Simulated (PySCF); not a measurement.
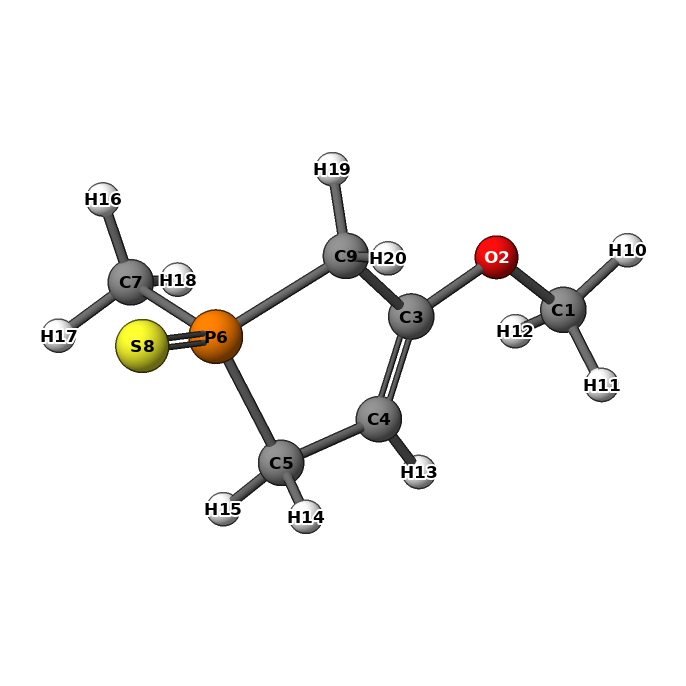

The questions are on isotropic NMR shieldings of the C atoms. The computed structure is the end point of a GFN2-xTB optimisation. No frequency run is at hand to confirm it as a minimum. Properties computed with GIAO PBE0/pcSseg-1 NMR shielding, non-relativistic, gas phase (PySCF 2.14.0).

Q: Which C atom is the most shielded (lowest chemical shift)?

A: C7 (163.8 ppm).

Q: Which C atom is the least shielded (highest chemical shift)?

A: C3 (21.8 ppm).

Q: How wide is the range of C shifts?

A: 142.0 ppm.

List the isotropic NMR shieldings of the C atoms.

| atom | σ (ppm) |
| --- | --- |
| C1 | 130.3 |
| C3 | 21.8 |
| C4 | 92.4 |
| C5 | 143.6 |
| C7 | 163.8 |
| C9 | 141.4 |

The geometry is semi-empirical. Around P such bond lengths and angles can be off by a tenth of an ångström or more and by several degrees, and values that hang on the shape move with them.

Cost: the PBE0/pcSseg-1 NMR shielding run behind this (20 atoms in its input) took 2 min of wall time on one thread (processor not recorded).
